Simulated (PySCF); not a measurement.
## Electronic structure of C6H11NO2Si in real space

The calculation's input:

```
{"job": {"kind": "nmr", "xc": "PBE0", "basis": "pcSseg-1"}, "charge": 0, "multiplicity": 1}
C     -1.736540    -1.652082     1.669970
C     -0.742785    -0.830904     1.391388
C     -0.696069     0.032009     0.164247
O     -0.115762     1.269806     0.498917
C     -0.481050     2.347555    -0.326561
C      0.171776    -0.660951    -0.932335
C     -0.403324    -1.956151    -1.245329
N     -0.865878    -2.970960    -1.493485
O      1.490558    -0.803065    -0.541750
Si     2.474725     0.300939     0.145278
H     -1.722792    -2.274162     2.547454
H     -2.597983    -1.746691     1.029109
H      0.120146    -0.742162     2.032570
H     -1.709114     0.170575    -0.244304
H     -1.566920     2.496695    -0.316334
H      0.010361     3.224816     0.089099
H     -0.151435     2.209799    -1.362307
H      0.123796    -0.046703    -1.850226
H      3.703501    -0.458269    -0.048643
H      2.477473     1.555507    -0.610396
H      2.208397     0.551341     1.557869
```

Command:

```sh
OMP_NUM_THREADS=1 python probes_run.py task.json out
```

Geometry: GFN2-xTB.

Computed with PBE0/pcSseg-1, SCF density, gas phase, non-relativistic (PySCF).

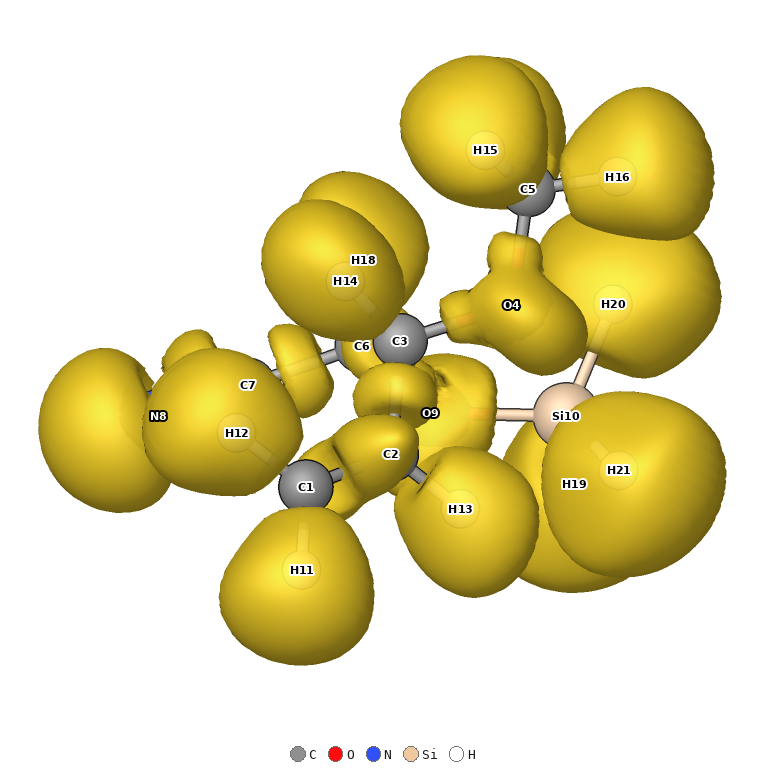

Figure 1. Isosurface of the ELF at 0.75 (yellow), seen at an oblique angle. Only the valence region is drawn (cores and ρ < 0.01 e/Å³ removed).

What do the ELF domains correspond to?

Answer. At this value the surface marks out four regions between bonded C–C atoms (shared pairs), eleven regions around hydrogen nuclei, one region on N in which the atom's valence shell and bonds are merged and two regions on O in which the atom's valence shell and bonds are merged.


C–N (1.14 Å): the ELF peaks at about 0.85 between the atoms: a multiple bond. C–C (1.32 Å): the ELF peaks at about 0.90 between the atoms: a multiple bond.

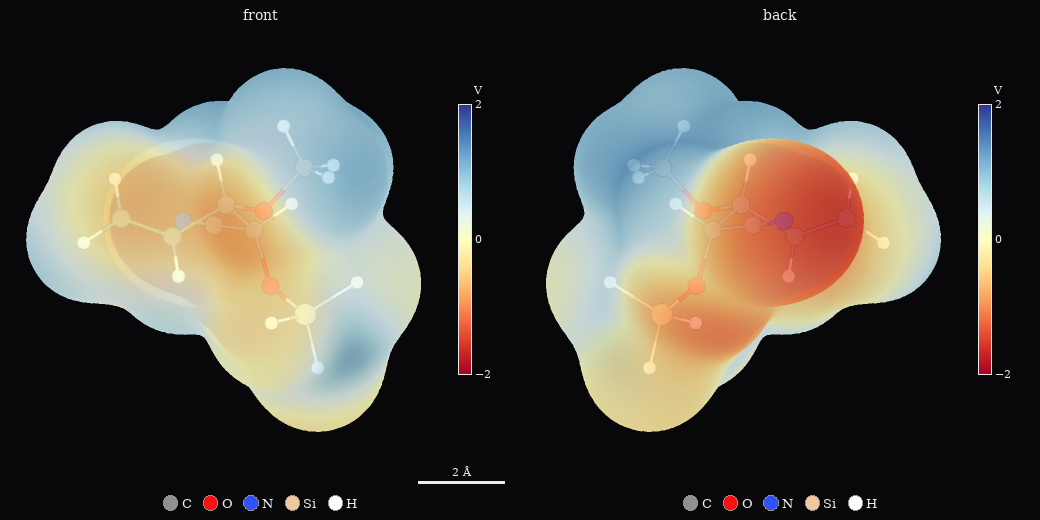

Figure 2. The electrostatic potential painted on the density surface at 0.001 e/bohr³, seen from the front and from behind; the colour scale runs from red (negative) to blue (positive).

Which sites attract a positive test charge, and which a negative one?

Answer. A positive charge is drawn to the negative regions and a negative charge to the positive ones. The most negative region (about −1.6 V) lies over N8, the most positive (about +1.3 V) over C3, C6, H17 and H18. N8 is a likely acceptor of a hydrogen bond.

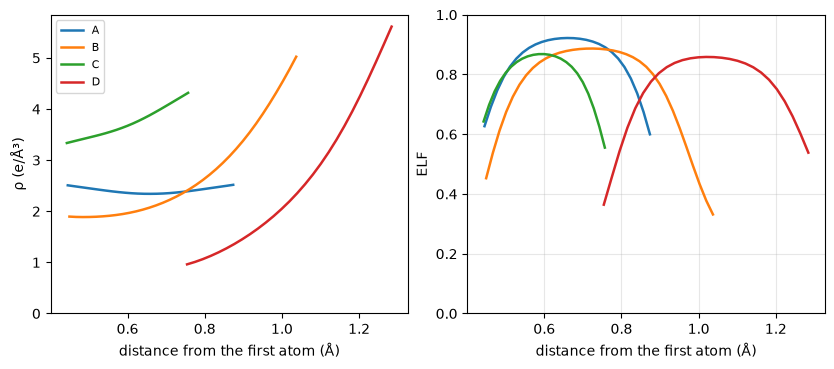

Figure 3. Total electron density and electron localisation function along straight lines between neighbouring atoms. The curves leave out the atomic cores.

Which curve belongs to which contact (C–C, C–N, C–O and Si–O)? The first atom named is at distance zero.

Answer. Curve A: C–C (1.32 Å): ρ at the midpoint is about 2.3 e/Å³; the ELF peaks at about 0.90 between the atoms (a short, multiple covalent bond). Curve B: C–O (1.38 Å): ρ is about 2.2 e/Å³ halfway, with its minimum of 1.9 e/Å³ about 0.5 Å from C; the ELF peaks at about 0.90 between the atoms (a shared but strongly polarised pair). Curve C: C–N (1.14 Å): ρ at the midpoint is about 3.6 e/Å³; the ELF peaks at about 0.85 between the atoms: a multiple bond. Curve D: Si–O (1.63 Å): the density is about 1.1 e/Å³ at the midpoint; the ELF peaks at about 0.85 between the atoms, as expected for a polar covalent bond.

Timing: the PBE0/pcSseg-1 NMR shielding run behind this (21 atoms in its input) took 75 s of wall time on one thread of Arm Neoverse V1, with a peak memory of 1.1 GiB. The host was shared with other jobs, which can slow a run.
